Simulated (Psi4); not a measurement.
# One shape, several levels: Sb2H4

Wanted: a comparison of 3 runs (UB3LYP/def2-SVP, UBHLYP/def2-SVP, UM06-2X/def2-SVP) of Sb2H4. 

The results are computed with Psi4 1.11.

## (1) The molecule

Sb2H4: 6 atoms, total charge 0, spin state triplet. Geometry: a GFN2-xTB relaxation, a rough one for these elements and not checked as a minimum. That shape belongs to the parent species and isn't relaxed for this state.

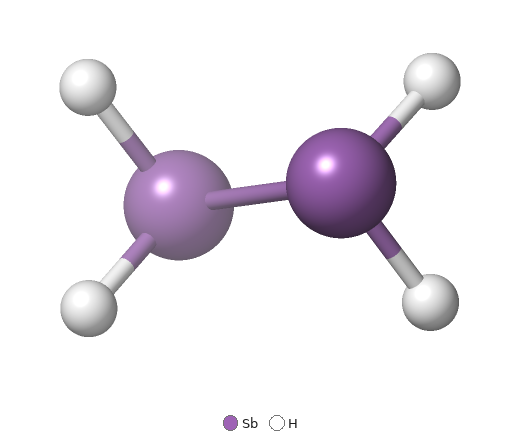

The structure, seen from a chosen angle (antimony purple, hydrogen white).

## (2) Energy and forces at UB3LYP/def2-SVP (core potential) (run 1)

Contents of h4sb2.xyz:

```xyz
6
H4Sb2
Sb     0.342520    -0.714290     1.130240
Sb    -0.331940     0.717660    -1.128840
H      1.807650    -1.148340     0.392500
H     -0.331070    -2.100670     0.424960
H      0.320110     2.112090    -0.415160
H     -1.807270     1.133560    -0.403710
```

Contents of run.py:

```python
import numpy as np
from ase.calculators.psi4 import Psi4
from ase.io import read

a = read('h4sb2.xyz')
calc = Psi4(atoms=a, method='b3lyp', basis='def2-SVP', memory='1600MB', num_threads=1, charge=0, multiplicity=3, label='psi4-calc', reference='uks')
calc.psi4.set_options({'puream': True, 'e_convergence': 1e-09, 'd_convergence': 1e-08, 'scf_type': 'pk', 'dft_radial_points': 99, 'dft_spherical_points': 590, 'maxiter': 200})
a.calc = calc

forces = a.get_forces()
print(f'energy: {a.get_potential_energy():.6f} eV')
print('forces / eV A^-1')
print(np.round(forces, 5))
```

Run with:

```console
python run.py
```

psi4-calc.dat:

```text
[...]
    !!!  WARNING: ECP capability is in beta. Please check occupations closely.  !!!
[...]
  Running in c1 symmetry.
[...]
  Nuclear repulsion =  146.287533675235437
[...]
  Multiplicity = 3
[...]
  Nalpha       = 26
  Nbeta        = 24
[...]
    Number of basis functions: 72
[...]
   @UKS iter   1:  -482.71789779483487   -2.94544e+00   7.20622e-03 DIIS/ADIIS
[...]
   @UKS iter  13:  -482.90909387040563   -2.61480e-12   4.28613e-09 DIIS
[...]
   @S^2 Observed:                2.003147479E+00
[...]
  @UKS Final Energy:  -482.90909387040563
   => Energetics <=
    Nuclear Repulsion Energy =            146.2875336752354372
    One-Electron Energy =               -1133.7181194743116066
    Two-Electron Energy =                 537.3029208259641791
    DFT Exchange-Correlation Energy =     -32.7814288972936225
    Empirical Dispersion Energy =           0.0000000000000000
    VV10 Nonlocal Energy =                  0.0000000000000000
    Total Energy =                       -482.9090938704056271
[...]
  -Total Gradient:
     Atom            X                  Y                   Z
    ------   -----------------  -----------------  -----------------
       1       -0.019284122813     0.040252524104    -0.057061222723
       2        0.018822848348    -0.040595440798     0.056981492648
       3       -0.008751600244    -0.000760199765    -0.002197019429
       4        0.006550588734     0.006400591263    -0.002133413115
       5       -0.006314348595    -0.006079479429     0.002348453973
       6        0.008976188708     0.000781887424     0.002061597215
[...]
```

On the terminal:

```text
energy: -13140.625768 eV
forces / eV A^-1
[[ 0.99163 -2.06987  2.93421]
 [-0.96791  2.0875  -2.93011]
 [ 0.45003  0.03909  0.11298]
 [-0.33684 -0.32913  0.1097 ]
 [ 0.3247   0.31262 -0.12076]
 [-0.46157 -0.04021 -0.10601]]
```

It took 16 s on 1 thread of Intel Xeon 6975P-C (Granite Rapids), shared host; peak memory 0.86 GiB.

## (3) A single-point energy at UBHLYP/def2-SVP (core potential) (run 2)

Contents of input.inp:

```
memory 1600 mb

molecule m {
  0 3
  Sb     0.342520    -0.714290     1.130240
  Sb    -0.331940     0.717660    -1.128840
  H      1.807650    -1.148340     0.392500
  H     -0.331070    -2.100670     0.424960
  H      0.320110     2.112090    -0.415160
  H     -1.807270     1.133560    -0.403710
  symmetry c1
}

set {
  basis def2-SVP
  reference uks
  puream true
  e_convergence 1e-09
  d_convergence 1e-08
  scf_type pk
  dft_radial_points 99
  dft_spherical_points 590
  maxiter 200
}

e_tot, wfn = energy("bhhlyp", return_wfn=True)
oeprop(wfn, "DIPOLE", "LOWDIN_CHARGES", "MAYER_INDICES", title="BHHLYP")
```

Run with:

```console
psi4 -i input.inp -o input.out -n 1
```

input.out:

```text
[...]
    !!!  WARNING: ECP capability is in beta. Please check occupations closely.  !!!
[...]
  Running in c1 symmetry.
[...]
  Nuclear repulsion =  146.287533675235437
[...]
  Multiplicity = 3
[...]
  Nalpha       = 26
  Nbeta        = 24
[...]
    Number of basis functions: 72
[...]
   @UKS iter   1:  -482.45932026722676   -3.31855e+00   6.21346e-03 DIIS/ADIIS
[...]
   @UKS iter  14:  -482.60269162257333   -2.89901e-12   5.38917e-09 DIIS
[...]
   @S^2 Observed:                2.004753174E+00
[...]
  @UKS Final Energy:  -482.60269162257333
   => Energetics <=
    Nuclear Repulsion Energy =            146.2875336752354372
    One-Electron Energy =               -1133.7273679183122113
    Two-Electron Energy =                 525.8676871091830662
    DFT Exchange-Correlation Energy =     -21.0305444886795954
    Empirical Dispersion Energy =           0.0000000000000000
    VV10 Nonlocal Energy =                  0.0000000000000000
    Total Energy =                       -482.6026916225733316
[...]
 Multipole Moments:
 ------------------------------------------------------------------------------------
     Multipole            Electronic (a.u.)      Nuclear  (a.u.)        Total (a.u.)
 ------------------------------------------------------------------------------------
 L = 1.  Multiply by 2.5417464519 to convert [e a0] to [Debye]
 Dipole X            :          0.0486599           -0.0476854            0.0009744
 Dipole Y            :          0.0161018           -0.0151740            0.0009278
 Dipole Z            :          0.0054791           -0.0063250           -0.0008460
 Magnitude           :                                                    0.0015893
[...]
```

It took 11 s on 1 thread of Intel Xeon 6975P-C (Granite Rapids), shared host; peak memory 0.86 GiB.

## (4) Energy and gradient at UM06-2X/def2-SVP (core potential) (run 3)

h4sb2.xyz is that of step 2.

Contents of h4sb2.py:

```python
import psi4

psi4.set_memory(1600000000)
psi4.set_num_threads(1)
psi4.core.set_output_file('output.dat', False)

with open('h4sb2.xyz') as f:
    atoms = ''.join(f.readlines()[2:])
molecule = psi4.geometry('0 3\n' + atoms + 'symmetry c1\nno_reorient\nno_com')

psi4.set_options({
    'basis': 'def2-SVP',
    'reference': 'uks',
    'puream': True,
    'e_convergence': 1e-09,
    'd_convergence': 1e-08,
    'scf_type': 'pk',
    'dft_radial_points': 99,
    'dft_spherical_points': 590,
    'maxiter': 200,
})

e, wfn = psi4.gradient('M06-2X', return_wfn=True)
print('gradient / Eh bohr^-1')
print(e.np.round(6))
print(f'energy = {wfn.energy():.10f} Eh')
for k, v in sorted(psi4.core.scalar_variables().items()):
    print(f'{k:45s} {v:18.10f}')
```

Run with:

```console
python h4sb2.py
```

output.dat:

```text
[...]
    !!!  WARNING: ECP capability is in beta. Please check occupations closely.  !!!
[...]
  Running in c1 symmetry.
[...]
  Nuclear repulsion =  146.287533675235437
[...]
  Multiplicity = 3
[...]
  Nalpha       = 26
  Nbeta        = 24
[...]
    Number of basis functions: 72
[...]
   @UKS iter   1:  -482.44874814099774   -3.26621e+00   5.85240e-03 ADIIS/DIIS
[...]
   @UKS iter  14:  -482.56942228063542   -2.66596e-11   5.35641e-09 DIIS
[...]
   @S^2 Observed:                2.016609640E+00
[...]
  @UKS Final Energy:  -482.56942228063542
   => Energetics <=
    Nuclear Repulsion Energy =            146.2875336752354372
    One-Electron Energy =               -1133.4431246202268539
    Two-Electron Energy =                 524.0496823916560061
    DFT Exchange-Correlation Energy =     -19.4635137272999614
    Empirical Dispersion Energy =           0.0000000000000000
    VV10 Nonlocal Energy =                  0.0000000000000000
    Total Energy =                       -482.5694222806354219
[...]
  -Total Gradient:
     Atom            X                  Y                   Z
    ------   -----------------  -----------------  -----------------
       1       -0.020766441987     0.043534272063    -0.057468309359
       2        0.020326313743    -0.043872877876     0.057395939998
       3       -0.007164599967    -0.001882382106    -0.002896277405
       4        0.006313296833     0.004476960957    -0.002787079971
       5       -0.006098528827    -0.004139725979     0.003024105412
       6        0.007381317814     0.001882118015     0.002729205830
[...]
```

On the terminal:

```text
gradient / Eh bohr^-1
[[-0.020766  0.043534 -0.057468]
 [ 0.020326 -0.043873  0.057396]
 [-0.007165 -0.001882 -0.002896]
 [ 0.006313  0.004477 -0.002787]
 [-0.006099 -0.00414   0.003024]
 [ 0.007381  0.001882  0.002729]]
energy = -482.5694222806 Eh
CURRENT ENERGY                                   -482.5694222806
CURRENT REFERENCE ENERGY                         -482.5694222806
DD SOLVATION ENERGY                                 0.0000000000
DFT FUNCTIONAL TOTAL ENERGY                      -482.5694222806
DFT TOTAL ENERGY                                 -482.5694222806
DFT VV10 ENERGY                                     0.0000000000
DFT XC ENERGY                                     -19.4635137273
GRID ELECTRONS ALPHA                               25.9999999136
GRID ELECTRONS BETA                                24.0000000422
GRID ELECTRONS TOTAL                               49.9999999558
NUCLEAR REPULSION ENERGY                          146.2875336752
ONE-ELECTRON ENERGY                             -1133.4431246202
PCM POLARIZATION ENERGY                             0.0000000000
PE ENERGY                                           0.0000000000
SCF ITERATION ENERGY                             -482.5694222806
SCF ITERATIONS                                     14.0000000000
SCF TOTAL ENERGY                                 -482.5694222806
TWO-ELECTRON ENERGY                               524.0496823917
XC GRID RADIAL POINTS                              99.0000000000
XC GRID SPHERICAL POINTS                          590.0000000000
XC GRID TOTAL POINTS                           328104.0000000000
```

It took 27 s on 1 thread of Intel Xeon 6975P-C (Granite Rapids), shared host; peak memory 1 GiB.

## (5) Overview of the runs

```csv
run,level,task,properties,energy (Eh),dipole moment (D),HOMO energy (eV),⟨S²⟩,wall time
1,UB3LYP/def2-SVP (core potential),gradient,–,-482.909094,0.00,-2.84,2.003,16 s
2,UBHLYP/def2-SVP (core potential),energy,"(dipole, lowdin, mayer)",-482.602692,0.00,-3.69,2.005,11 s
3,UM06-2X/def2-SVP (core potential),gradient,–,-482.569422,0.00,-3.94,2.017,27 s
```

## (6) What came out

| quantity | value |
| --- | --- |
| run 3: total energy | -482.56942 Eh |
| run 3: dipole moment | 0.00 D |
| run 3: HOMO energy (highest over α and β) | -3.94 eV |
| run 3: LUMO energy (lowest over α and β) | -3.68 eV |
| run 3: ⟨S²⟩ | 2.017 |
| run 3: largest force on an atom | 3.859 eV/Å |

In words: Totals of different functionals can't be ranked against each other. All runs together took 54 s, the longest 27 s.
